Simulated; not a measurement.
# Molecular dynamics, with input and output: CH7BFN (part 1 of 4)

System: CH7BFN.
Method: RKS BLYP-D4/6-31G*.

It belongs to a series of runs on one base structure; here: dynamics from the highest image of the converged band. Figures and captions count atoms from 1; the log counts them from 0 in places.

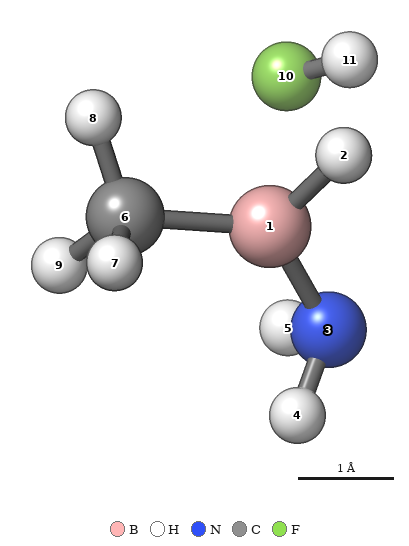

Fig. 1: The structure as given in the input (ball-and-stick view, seen at a tilt; atoms are numbered from 1 in the order of the input).

Input
```yaml
crystal:
  periodic: [false, false, false]
  atoms:
    - { symbol: B, position_ang: [0.019772, -0.089802, 0.051584] }
    - { symbol: H, position_ang: [-0.115363, -0.272041, 1.258364] }
    - { symbol: "N", position_ang: [1.404609, -0.207528, -0.480913] }
    - { symbol: H, position_ang: [1.409448, -0.970089, -1.178716] }
    - { symbol: H, position_ang: [1.598484, 0.630345, -1.051114] }
    - { symbol: C, position_ang: [-1.305405, -0.047232, -0.807604] }
    - { symbol: H, position_ang: [-1.678646, -1.08931, -0.899362] }
    - { symbol: H, position_ang: [-2.116749, 0.517334, -0.315424] }
    - { symbol: H, position_ang: [-1.170358, 0.338153, -1.833459] }
    - { symbol: F, position_ang: [0.242225, 2.073361, 0.709633] }
    - { symbol: H, position_ang: [0.265381, 1.519005, 1.48671] }
basis:
  gaussian: { orbitals: "6-31G*" }
hamiltonian:
  xc: blyp
  dispersion: d4
md:
  timestep: 0.5
  n_steps: 200
  ensemble: nve
  temperature: 100.0
  initial_velocities: maxwell_boltzmann
  seed: 11235
```

Hardware: 1 thread of Arm Neoverse V2, 24 GiB of memory available, shared host.

Launch command:
```bash
dft run input.yaml --threads 1 --pin off --max-ram 2048MiB --backend cpu --events-out ev --progress --plain --runs-dir out
```

Output
```
Engine: dft, aarch64-unknown-linux-gnu
Functional definition: BLYP
  parameter beta = 0.0042
  parameter a = 0.04918
  parameter b = 0.132
  parameter c = 0.2533
  parameter d = 0.349
  exchange = b88_x(beta = beta)
  correlation = lyp_c(a = a, b = b, c = c, d = d)
936 factors; their error is unknown
mean field evaluation 1: about -6019.3028 eV, gradient 7.8e1 eV
mean field evaluation 2: about -5967.1478 eV, gradient 1.3e2 eV
mean field evaluation 4: about -6031.3724 eV, gradient 1.2e1 eV
mean field evaluation 8: about -6031.7463 eV, gradient 1.4e-1 eV
mean field evaluation 16: about -6031.6883 eV, gradient 3.1e-4 eV
mean field -6031.68827311 eV, -221.6604556115 hartree, gradient 1.3e-5 eV, S^2 0.000000; 0 other end points of the search recorded, 0 dependent functions left out
the calculation of the forces begins
reference -6031.68852529 eV, -221.6604648791 hartree; 17, 17 occupied and 57, 57 virtual orbitals, 936 factors
md step     0: t =     0.00 fs  T =   100.0 K  F+E_penalty+E_count = -6032.01215855 eV  E_kin = 0.116334 eV  conserved = -6031.89582455 eV  (28 SCF iters)
these checks for a lower state are left out or cut short: starts, cluster_reference, orbital_swaps, neighbouring_geometries, increment
936 factors; their error is unknown
mean field -6031.68333091 eV, -221.6602739890 hartree, gradient 1.5e-5 eV, S^2 0.000000; 0 other end points of the search recorded, 0 dependent functions left out
the calculation of the forces begins
reference -6031.68358328 eV, -221.6602832637 hartree; 17, 17 occupied and 57, 57 virtual orbitals, 936 factors
md step     1: t =     0.50 fs  T =    96.0 K  F+E_penalty+E_count = -6032.00735435 eV  E_kin = 0.111625 eV  conserved = -6031.89572887 eV  (30 SCF iters, 3 dispersion substeps)
[... from here on the SCF iterations and repeated set-up lines of each step are left out, up to the last step ...]
md step     2: t =     1.00 fs  T =    86.0 K  F+E_penalty+E_count = -6031.99550889 eV  E_kin = 0.100026 eV  conserved = -6031.89548337 eV  (30 SCF iters, 3 dispersion substeps)
md step     3: t =     1.50 fs  T =    73.3 K  F+E_penalty+E_count = -6031.98045870 eV  E_kin = 0.085276 eV  conserved = -6031.89518298 eV  (30 SCF iters, 3 dispersion substeps)
md step     4: t =     2.00 fs  T =    61.8 K  F+E_penalty+E_count = -6031.96686996 eV  E_kin = 0.071918 eV  conserved = -6031.89495201 eV  (31 SCF iters, 3 dispersion substeps)
md step     5: t =     2.50 fs  T =    54.5 K  F+E_penalty+E_count = -6031.95833274 eV  E_kin = 0.063453 eV  conserved = -6031.89488019 eV  (30 SCF iters, 3 dispersion substeps)
md step     6: t =     3.00 fs  T =    52.4 K  F+E_penalty+E_count = -6031.95599134 eV  E_kin = 0.061016 eV  conserved = -6031.89497548 eV  (30 SCF iters, 3 dispersion substeps)
md step     7: t =     3.50 fs  T =    54.4 K  F+E_penalty+E_count = -6031.95840731 eV  E_kin = 0.063237 eV  conserved = -6031.89516997 eV  (30 SCF iters, 3 dispersion substeps)
md step     8: t =     4.00 fs  T =    57.8 K  F+E_penalty+E_count = -6031.96257706 eV  E_kin = 0.067209 eV  conserved = -6031.89536833 eV  (30 SCF iters, 3 dispersion substeps)
md step     9: t =     4.50 fs  T =    60.1 K  F+E_penalty+E_count = -6031.96539728 eV  E_kin = 0.069901 eV  conserved = -6031.89549625 eV  (30 SCF iters, 3 dispersion substeps)
md step    10: t =     5.00 fs  T =    59.6 K  F+E_penalty+E_count = -6031.96484099 eV  E_kin = 0.069320 eV  conserved = -6031.89552115 eV  (30 SCF iters, 3 dispersion substeps)
md step    11: t =     5.50 fs  T =    55.9 K  F+E_penalty+E_count = -6031.96049599 eV  E_kin = 0.065047 eV  conserved = -6031.89544917 eV  (30 SCF iters, 3 dispersion substeps)
md step    12: t =     6.00 fs  T =    50.0 K  F+E_penalty+E_count = -6031.95348508 eV  E_kin = 0.058172 eV  conserved = -6031.89531333 eV  (30 SCF iters, 3 dispersion substeps)
md step    13: t =     6.50 fs  T =    43.6 K  F+E_penalty+E_count = -6031.94594096 eV  E_kin = 0.050778 eV  conserved = -6031.89516272 eV  (30 SCF iters, 3 dispersion substeps)
md step    14: t =     7.00 fs  T =    38.8 K  F+E_penalty+E_count = -6031.94022068 eV  E_kin = 0.045170 eV  conserved = -6031.89505071 eV  (30 SCF iters, 3 dispersion substeps)
md step    15: t =     7.50 fs  T =    37.0 K  F+E_penalty+E_count = -6031.93806312 eV  E_kin = 0.043044 eV  conserved = -6031.89501886 eV  (30 SCF iters, 3 dispersion substeps)
md step    16: t =     8.00 fs  T =    38.6 K  F+E_penalty+E_count = -6031.93994728 eV  E_kin = 0.044868 eV  conserved = -6031.89507973 eV  (30 SCF iters, 3 dispersion substeps)
md step    17: t =     8.50 fs  T =    42.7 K  F+E_penalty+E_count = -6031.94491926 eV  E_kin = 0.049714 eV  conserved = -6031.89520564 eV  (30 SCF iters, 3 dispersion substeps)
md step    18: t =     9.00 fs  T =    47.9 K  F+E_penalty+E_count = -6031.95103760 eV  E_kin = 0.055701 eV  conserved = -6031.89533624 eV  (29 SCF iters, 3 dispersion substeps)
md step    19: t =     9.50 fs  T =    52.3 K  F+E_penalty+E_count = -6031.95630558 eV  E_kin = 0.060899 eV  conserved = -6031.89540707 eV  (30 SCF iters, 3 dispersion substeps)
md step    20: t =    10.00 fs  T =    55.2 K  F+E_penalty+E_count = -6031.95964590 eV  E_kin = 0.064258 eV  conserved = -6031.89538786 eV  (30 SCF iters, 3 dispersion substeps)
md step    21: t =    10.50 fs  T =    56.8 K  F+E_penalty+E_count = -6031.96134277 eV  E_kin = 0.066037 eV  conserved = -6031.89530534 eV  (30 SCF iters, 3 dispersion substeps)
md step    22: t =    11.00 fs  T =    57.9 K  F+E_penalty+E_count = -6031.96263114 eV  E_kin = 0.067405 eV  conserved = -6031.89522649 eV  (29 SCF iters, 3 dispersion substeps)
md step    23: t =    11.50 fs  T =    59.7 K  F+E_penalty+E_count = -6031.96469421 eV  E_kin = 0.069485 eV  conserved = -6031.89520882 eV  (30 SCF iters, 3 dispersion substeps)
md step    24: t =    12.00 fs  T =    62.4 K  F+E_penalty+E_count = -6031.96780115 eV  E_kin = 0.072542 eV  conserved = -6031.89525883 eV  (29 SCF iters, 3 dispersion substeps)
md step    25: t =    12.50 fs  T =    65.2 K  F+E_penalty+E_count = -6031.97119587 eV  E_kin = 0.075861 eV  conserved = -6031.89533501 eV  (30 SCF iters, 3 dispersion substeps)
md step    26: t =    13.00 fs  T =    67.3 K  F+E_penalty+E_count = -6031.97370276 eV  E_kin = 0.078315 eV  conserved = -6031.89538734 eV  (29 SCF iters, 3 dispersion substeps)
md step    27: t =    13.50 fs  T =    68.0 K  F+E_penalty+E_count = -6031.97448102 eV  E_kin = 0.079088 eV  conserved = -6031.89539303 eV  (30 SCF iters, 3 dispersion substeps)
md step    28: t =    14.00 fs  T =    67.1 K  F+E_penalty+E_count = -6031.97339696 eV  E_kin = 0.078036 eV  conserved = -6031.89536101 eV  (30 SCF iters, 3 dispersion substeps)
md step    29: t =    14.50 fs  T =    65.0 K  F+E_penalty+E_count = -6031.97091517 eV  E_kin = 0.075600 eV  conserved = -6031.89531491 eV  (30 SCF iters, 3 dispersion substeps)
md step    30: t =    15.00 fs  T =    62.3 K  F+E_penalty+E_count = -6031.96774595 eV  E_kin = 0.072470 eV  conserved = -6031.89527562 eV  (30 SCF iters, 3 dispersion substeps)
md step    31: t =    15.50 fs  T =    59.5 K  F+E_penalty+E_count = -6031.96451717 eV  E_kin = 0.069264 eV  conserved = -6031.89525340 eV  (30 SCF iters, 3 dispersion substeps)
md step    32: t =    16.00 fs  T =    57.0 K  F+E_penalty+E_count = -6031.96159074 eV  E_kin = 0.066339 eV  conserved = -6031.89525142 eV  (31 SCF iters, 3 dispersion substeps)
md step    33: t =    16.50 fs  T =    54.8 K  F+E_penalty+E_count = -6031.95900068 eV  E_kin = 0.063732 eV  conserved = -6031.89526856 eV  (31 SCF iters, 3 dispersion substeps)
md step    34: t =    17.00 fs  T =    52.6 K  F+E_penalty+E_count = -6031.95647740 eV  E_kin = 0.061180 eV  conserved = -6031.89529754 eV  (30 SCF iters, 3 dispersion substeps)
md step    35: t =    17.50 fs  T =    50.1 K  F+E_penalty+E_count = -6031.95358247 eV  E_kin = 0.058262 eV  conserved = -6031.89532071 eV  (30 SCF iters, 3 dispersion substeps)
md step    36: t =    18.00 fs  T =    47.0 K  F+E_penalty+E_count = -6031.95000164 eV  E_kin = 0.054690 eV  conserved = -6031.89531181 eV  (30 SCF iters, 3 dispersion substeps)
md step    37: t =    18.50 fs  T =    43.6 K  F+E_penalty+E_count = -6031.94594317 eV  E_kin = 0.050691 eV  conserved = -6031.89525229 eV  (30 SCF iters, 3 dispersion substeps)
md step    38: t =    19.00 fs  T =    40.6 K  F+E_penalty+E_count = -6031.94239143 eV  E_kin = 0.047237 eV  conserved = -6031.89515428 eV  (29 SCF iters, 3 dispersion substeps)
md step    39: t =    19.50 fs  T =    39.4 K  F+E_penalty+E_count = -6031.94088150 eV  E_kin = 0.045812 eV  conserved = -6031.89506945 eV  (30 SCF iters, 3 dispersion substeps)
md step    40: t =    20.00 fs  T =    40.9 K  F+E_penalty+E_count = -6031.94269630 eV  E_kin = 0.047634 eV  conserved = -6031.89506254 eV  (30 SCF iters, 3 dispersion substeps)
md step    41: t =    20.50 fs  T =    45.3 K  F+E_penalty+E_count = -6031.94789855 eV  E_kin = 0.052737 eV  conserved = -6031.89516152 eV  (30 SCF iters, 3 dispersion substeps)
md step    42: t =    21.00 fs  T =    51.2 K  F+E_penalty+E_count = -6031.95492891 eV  E_kin = 0.059601 eV  conserved = -6031.89532791 eV  (30 SCF iters, 3 dispersion substeps)
md step    43: t =    21.50 fs  T =    56.5 K  F+E_penalty+E_count = -6031.96119336 eV  E_kin = 0.065714 eV  conserved = -6031.89547888 eV  (30 SCF iters, 3 dispersion substeps)
md step    44: t =    22.00 fs  T =    59.1 K  F+E_penalty+E_count = -6031.96431848 eV  E_kin = 0.068778 eV  conserved = -6031.89554088 eV  (30 SCF iters, 3 dispersion substeps)
md step    45: t =    22.50 fs  T =    58.3 K  F+E_penalty+E_count = -6031.96328474 eV  E_kin = 0.067795 eV  conserved = -6031.89548929 eV  (30 SCF iters, 3 dispersion substeps)
md step    46: t =    23.00 fs  T =    54.6 K  F+E_penalty+E_count = -6031.95883260 eV  E_kin = 0.063481 eV  conserved = -6031.89535151 eV  (30 SCF iters, 3 dispersion substeps)
md step    47: t =    23.50 fs  T =    49.8 K  F+E_penalty+E_count = -6031.95306699 eV  E_kin = 0.057883 eV  conserved = -6031.89518439 eV  (30 SCF iters, 3 dispersion substeps)
md step    48: t =    24.00 fs  T =    46.0 K  F+E_penalty+E_count = -6031.94857939 eV  E_kin = 0.053531 eV  conserved = -6031.89504875 eV  (30 SCF iters, 3 dispersion substeps)
md step    49: t =    24.50 fs  T =    45.1 K  F+E_penalty+E_count = -6031.94748937 eV  E_kin = 0.052499 eV  conserved = -6031.89499023 eV  (30 SCF iters, 3 dispersion substeps)
md step    50: t =    25.00 fs  T =    47.9 K  F+E_penalty+E_count = -6031.95071569 eV  E_kin = 0.055687 eV  conserved = -6031.89502878 eV  (30 SCF iters, 3 dispersion substeps)
md step    51: t =    25.50 fs  T =    53.7 K  F+E_penalty+E_count = -6031.95765717 eV  E_kin = 0.062503 eV  conserved = -6031.89515427 eV  (30 SCF iters, 3 dispersion substeps)
md step    52: t =    26.00 fs  T =    61.1 K  F+E_penalty+E_count = -6031.96635584 eV  E_kin = 0.071028 eV  conserved = -6031.89532830 eV  (30 SCF iters, 3 dispersion substeps)
md step    53: t =    26.50 fs  T =    67.6 K  F+E_penalty+E_count = -6031.97411098 eV  E_kin = 0.078618 eV  conserved = -6031.89549271 eV  (30 SCF iters, 3 dispersion substeps)
md step    54: t =    27.00 fs  T =    71.2 K  F+E_penalty+E_count = -6031.97839912 eV  E_kin = 0.082813 eV  conserved = -6031.89558649 eV  (30 SCF iters, 3 dispersion substeps)
md step    55: t =    27.50 fs  T =    70.7 K  F+E_penalty+E_count = -6031.97782136 eV  E_kin = 0.082251 eV  conserved = -6031.89557011 eV  (30 SCF iters, 3 dispersion substeps)
md step    56: t =    28.00 fs  T =    66.4 K  F+E_penalty+E_count = -6031.97269097 eV  E_kin = 0.077241 eV  conserved = -6031.89545034 eV  (30 SCF iters, 3 dispersion substeps)
md step    57: t =    28.50 fs  T =    59.8 K  F+E_penalty+E_count = -6031.96490089 eV  E_kin = 0.069616 eV  conserved = -6031.89528528 eV  (30 SCF iters, 3 dispersion substeps)
md step    58: t =    29.00 fs  T =    53.2 K  F+E_penalty+E_count = -6031.95702113 eV  E_kin = 0.061866 eV  conserved = -6031.89515529 eV  (28 SCF iters, 3 dispersion substeps)
md step    59: t =    29.50 fs  T =    48.1 K  F+E_penalty+E_count = -6031.95108016 eV  E_kin = 0.055968 eV  conserved = -6031.89511195 eV  (30 SCF iters, 3 dispersion substeps)
md step    60: t =    30.00 fs  T =    45.2 K  F+E_penalty+E_count = -6031.94777835 eV  E_kin = 0.052630 eV  conserved = -6031.89514848 eV  (30 SCF iters, 3 dispersion substeps)
md step    61: t =    30.50 fs  T =    44.1 K  F+E_penalty+E_count = -6031.94657390 eV  E_kin = 0.051358 eV  conserved = -6031.89521605 eV  (30 SCF iters, 3 dispersion substeps)
md step    62: t =    31.00 fs  T =    44.0 K  F+E_penalty+E_count = -6031.94641095 eV  E_kin = 0.051145 eV  conserved = -6031.89526561 eV  (30 SCF iters, 3 dispersion substeps)
md step    63: t =    31.50 fs  T =    44.0 K  F+E_penalty+E_count = -6031.94646920 eV  E_kin = 0.051191 eV  conserved = -6031.89527840 eV  (30 SCF iters, 3 dispersion substeps)
md step    64: t =    32.00 fs  T =    44.0 K  F+E_penalty+E_count = -6031.94648494 eV  E_kin = 0.051221 eV  conserved = -6031.89526373 eV  (30 SCF iters, 3 dispersion substeps)
md step    65: t =    32.50 fs  T =    44.2 K  F+E_penalty+E_count = -6031.94663415 eV  E_kin = 0.051392 eV  conserved = -6031.89524246 eV  (30 SCF iters, 3 dispersion substeps)
md step    66: t =    33.00 fs  T =    44.7 K  F+E_penalty+E_count = -6031.94721844 eV  E_kin = 0.051987 eV  conserved = -6031.89523191 eV  (31 SCF iters, 3 dispersion substeps)
md step    67: t =    33.50 fs  T =    45.7 K  F+E_penalty+E_count = -6031.94838703 eV  E_kin = 0.053147 eV  conserved = -6031.89524001 eV  (30 SCF iters, 3 dispersion substeps)
md step    68: t =    34.00 fs  T =    47.0 K  F+E_penalty+E_count = -6031.94999954 eV  E_kin = 0.054734 eV  conserved = -6031.89526595 eV  (30 SCF iters, 3 dispersion substeps)
md step    69: t =    34.50 fs  T =    48.4 K  F+E_penalty+E_count = -6031.95163717 eV  E_kin = 0.056336 eV  conserved = -6031.89530124 eV  (30 SCF iters, 3 dispersion substeps)
md step    70: t =    35.00 fs  T =    49.4 K  F+E_penalty+E_count = -6031.95274568 eV  E_kin = 0.057416 eV  conserved = -6031.89533004 eV  (30 SCF iters, 3 dispersion substeps)
md step    71: t =    35.50 fs  T =    49.5 K  F+E_penalty+E_count = -6031.95289696 eV  E_kin = 0.057566 eV  conserved = -6031.89533116 eV  (30 SCF iters, 3 dispersion substeps)
md step    72: t =    36.00 fs  T =    48.9 K  F+E_penalty+E_count = -6031.95212319 eV  E_kin = 0.056836 eV  conserved = -6031.89528687 eV  (30 SCF iters, 3 dispersion substeps)
md step    73: t =    36.50 fs  T =    48.1 K  F+E_penalty+E_count = -6031.95117839 eV  E_kin = 0.055980 eV  conserved = -6031.89519836 eV  (30 SCF iters, 3 dispersion substeps)
md step    74: t =    37.00 fs  T =    48.5 K  F+E_penalty+E_count = -6031.95148438 eV  E_kin = 0.056384 eV  conserved = -6031.89510039 eV  (30 SCF iters, 3 dispersion substeps)
md step    75: t =    37.50 fs  T =    51.2 K  F+E_penalty+E_count = -6031.95456787 eV  E_kin = 0.059514 eV  conserved = -6031.89505381 eV  (30 SCF iters, 3 dispersion substeps)
md step    76: t =    38.00 fs  T =    56.8 K  F+E_penalty+E_count = -6031.96112830 eV  E_kin = 0.066020 eV  conserved = -6031.89510820 eV  (30 SCF iters, 3 dispersion substeps)
md step    77: t =    38.50 fs  T =    64.5 K  F+E_penalty+E_count = -6031.97030726 eV  E_kin = 0.075050 eV  conserved = -6031.89525714 eV  (28 SCF iters, 3 dispersion substeps)
md step    78: t =    39.00 fs  T =    72.5 K  F+E_penalty+E_count = -6031.97980574 eV  E_kin = 0.084376 eV  conserved = -6031.89542982 eV  (29 SCF iters, 3 dispersion substeps)
md step    79: t =    39.50 fs  T =    78.6 K  F+E_penalty+E_count = -6031.98695388 eV  E_kin = 0.091419 eV  conserved = -6031.89553532 eV  (29 SCF iters, 3 dispersion substeps)
md step    80: t =    40.00 fs  T =    81.3 K  F+E_penalty+E_count = -6031.99009071 eV  E_kin = 0.094570 eV  conserved = -6031.89552098 eV  (29 SCF iters, 3 dispersion substeps)
md step    81: t =    40.50 fs  T =    80.8 K  F+E_penalty+E_count = -6031.98938066 eV  E_kin = 0.093980 eV  conserved = -6031.89540046 eV  (29 SCF iters, 3 dispersion substeps)
md step    82: t =    41.00 fs  T =    78.6 K  F+E_penalty+E_count = -6031.98663644 eV  E_kin = 0.091400 eV  conserved = -6031.89523647 eV  (29 SCF iters, 3 dispersion substeps)
md step    83: t =    41.50 fs  T =    76.7 K  F+E_penalty+E_count = -6031.98437614 eV  E_kin = 0.089274 eV  conserved = -6031.89510218 eV  (29 SCF iters, 3 dispersion substeps)
md step    84: t =    42.00 fs  T =    77.1 K  F+E_penalty+E_count = -6031.98469046 eV  E_kin = 0.089642 eV  conserved = -6031.89504893 eV  (30 SCF iters, 3 dispersion substeps)
md step    85: t =    42.50 fs  T =    80.2 K  F+E_penalty+E_count = -6031.98843104 eV  E_kin = 0.093340 eV  conserved = -6031.89509108 eV  (30 SCF iters, 3 dispersion substeps)
md step    86: t =    43.00 fs  T =    85.7 K  F+E_penalty+E_count = -6031.99495988 eV  E_kin = 0.099750 eV  conserved = -6031.89520972 eV  (30 SCF iters, 3 dispersion substeps)
md step    87: t =    43.50 fs  T =    92.0 K  F+E_penalty+E_count = -6032.00243501 eV  E_kin = 0.107073 eV  conserved = -6031.89536249 eV  (30 SCF iters, 3 dispersion substeps)
md step    88: t =    44.00 fs  T =    97.1 K  F+E_penalty+E_count = -6032.00848457 eV  E_kin = 0.112990 eV  conserved = -6031.89549428 eV  (30 SCF iters, 3 dispersion substeps)
md step    89: t =    44.50 fs  T =    99.3 K  F+E_penalty+E_count = -6032.01109159 eV  E_kin = 0.115543 eV  conserved = -6031.89554878 eV  (30 SCF iters, 3 dispersion substeps)
md step    90: t =    45.00 fs  T =    98.0 K  F+E_penalty+E_count = -6032.00948411 eV  E_kin = 0.113998 eV  conserved = -6031.89548609 eV  (30 SCF iters, 3 dispersion substeps)
md step    91: t =    45.50 fs  T =    94.1 K  F+E_penalty+E_count = -6032.00473749 eV  E_kin = 0.109431 eV  conserved = -6031.89530696 eV  (29 SCF iters, 3 dispersion substeps)
md step    92: t =    46.00 fs  T =    90.0 K  F+E_penalty+E_count = -6031.99971909 eV  E_kin = 0.104649 eV  conserved = -6031.89507012 eV  (29 SCF iters, 3 dispersion substeps)
md step    93: t =    46.50 fs  T =    88.8 K  F+E_penalty+E_count = -6031.99813925 eV  E_kin = 0.103259 eV  conserved = -6031.89487991 eV  (29 SCF iters, 3 dispersion substeps)
md step    94: t =    47.00 fs  T =    92.9 K  F+E_penalty+E_count = -6032.00293832 eV  E_kin = 0.108105 eV  conserved = -6031.89483370 eV  (29 SCF iters, 3 dispersion substeps)
md step    95: t =    47.50 fs  T =   103.0 K  F+E_penalty+E_count = -6032.01481207 eV  E_kin = 0.119853 eV  conserved = -6031.89495955 eV  (29 SCF iters, 3 dispersion substeps)
md step    96: t =    48.00 fs  T =   117.4 K  F+E_penalty+E_count = -6032.03179417 eV  E_kin = 0.136599 eV  conserved = -6031.89519544 eV  (29 SCF iters, 3 dispersion substeps)
md step    97: t =    48.50 fs  T =   133.0 K  F+E_penalty+E_count = -6032.05019885 eV  E_kin = 0.154770 eV  conserved = -6031.89542863 eV  (29 SCF iters, 3 dispersion substeps)
md step    98: t =    49.00 fs  T =   146.8 K  F+E_penalty+E_count = -6032.06634769 eV  E_kin = 0.170788 eV  conserved = -6031.89556002 eV  (29 SCF iters, 3 dispersion substeps)
md step    99: t =    49.50 fs  T =   156.9 K  F+E_penalty+E_count = -6032.07811765 eV  E_kin = 0.182571 eV  conserved = -6031.89554660 eV  (29 SCF iters, 3 dispersion substeps)
```

Cost: the BLYP-D4/6-31G* dynamics run behind this (11 atoms in its input) took 6.6 min (wall time) on one thread of Arm Neoverse V2. The machine was shared, and the program was a development build.
